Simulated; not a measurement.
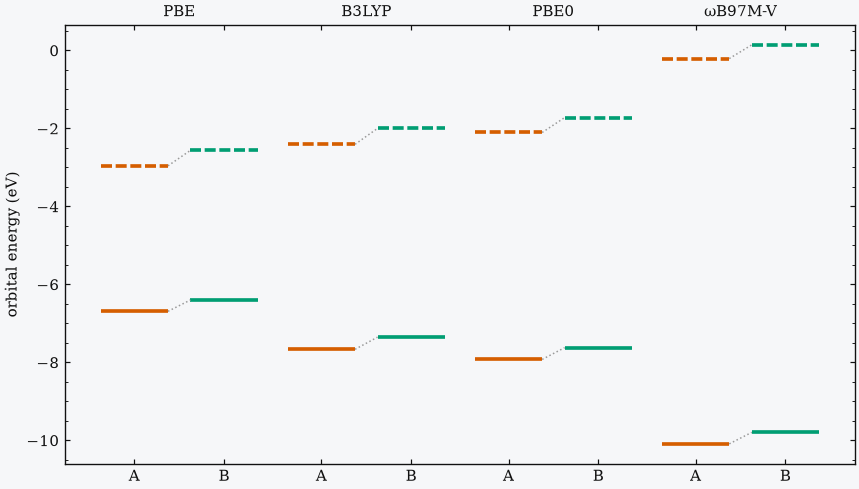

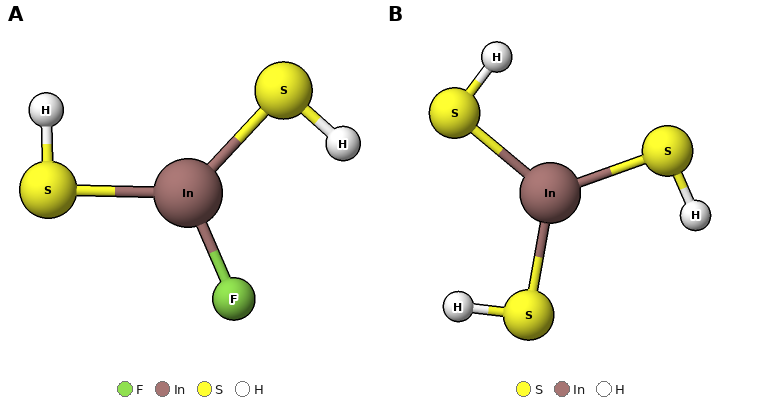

One change: A, InH₂S₂F (SMILES [F][In]([SH])[SH]), becomes B, InH₃S₃ (SMILES [SH][In]([SH])[SH]). F on In is replaced by SH. HOMO (solid) and LUMO (dashed) computed in def2-TZVPP at PBE0-D4/def2-TZVP geometries, both minima by their frequencies, gas phase. Empty levels above zero depend strongly on the basis.

What does the change do to HOMO and LUMO?

PBE: the HOMO rises by 0.29 eV, the LUMO rises by 0.40 eV, and the separation goes from 3.73 to 3.84 eV. B3LYP: the HOMO rises by 0.31 eV, the LUMO rises by 0.41 eV, and the separation goes from 5.26 to 5.35 eV. PBE0: the HOMO rises by 0.30 eV, the LUMO rises by 0.38 eV, and the separation goes from 5.82 to 5.90 eV. ωB97M-V: the HOMO rises by 0.29 eV, the LUMO rises by 0.35 eV, and the separation goes from 9.88 to 9.94 eV.

Do the functionals agree on the effect?

They agree on the direction for both levels; the HOMO shift lies between 0.29 and 0.31 eV and the LUMO shift between 0.35 and 0.41 eV, while the separations themselves differ by up to 6.2 eV between functionals.

Caveats: core potentials past krypton; spin-orbit coupling is left out, and with In it can shift these values.
